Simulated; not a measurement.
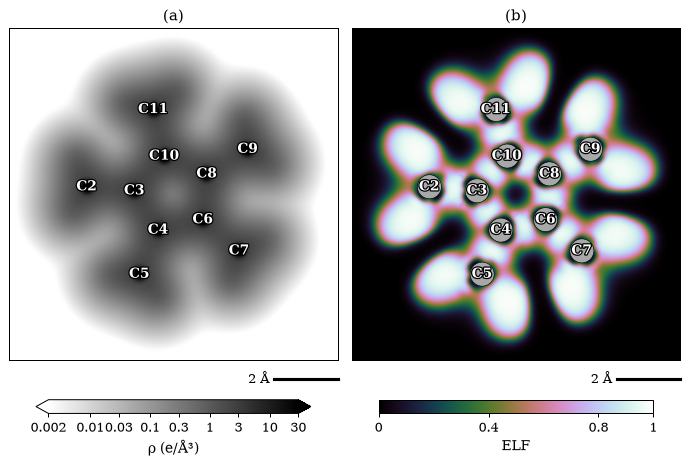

Ga···C$_{10}$H$_{15}$ (GaCp*). (a) electron density; (b) electron localisation function on the plane of atoms C4, C3 and C10. Grey discs cover the atomic cores in the ELF map.

Geometry: PBE-D4/def2-SVP.

The calculation used RKS PBE0-D4/def2-TZVP.

```xyz
26

Ga   -0.0101   -0.0064   -2.0957
C    -2.0618   -1.7773    0.0976
C    -0.9269   -0.7985    0.0129
C     0.4736   -1.1287    0.0081
C     1.0502   -2.5125    0.0852
C     1.2200    0.1013    0.0002
C     2.7141    0.2296    0.0684
C     0.2807    1.1915    0.0012
C     0.6283    2.6502    0.0709
C    -1.0462    0.6353    0.0100
C    -2.3287    1.4113    0.0893
H    -2.3188   -2.0070    1.1555
H    -1.8153   -2.7412   -0.3907
H    -2.9824   -1.3871   -0.3805
H     2.0595   -2.5661   -0.3690
H     0.4126   -3.2574   -0.4317
H     1.1508   -2.8499    1.1405
H     3.0760    1.1411   -0.4478
H     3.0664    0.2932    1.1218
H     3.2261   -0.6389   -0.3915
H     1.5840    2.8738   -0.4439
H     0.7418    2.9885    1.1247
H    -0.1545    3.2852   -0.3896
H    -2.2360    2.4130   -0.3753
H    -2.6395    1.5711    1.1455
H    -3.1636    0.8860   -0.4162
```

### What do the fields say about this system?

- The section cuts through C sites.
- C–C (1.44 Å): the density is about 1.9 e/Å³ at the midpoint; the ELF peaks at about 0.95 between the atoms: localised, covalent bonding.
- C–C (1.50 Å): ρ is about 1.7 e/Å³ halfway; the ELF peaks at about 0.95 between the atoms (a covalent bond).

Timing: the PBE0-D4/def2-TZVP single point behind this (26 atoms in its input) needed 24 s (wall time) on 4 threads of Arm Neoverse V2. The command was `dft run in.yaml --threads 4 --pin off --events-out ev --progress --plain --max-ram 6963MiB`. The host was shared, and the program was a development build.
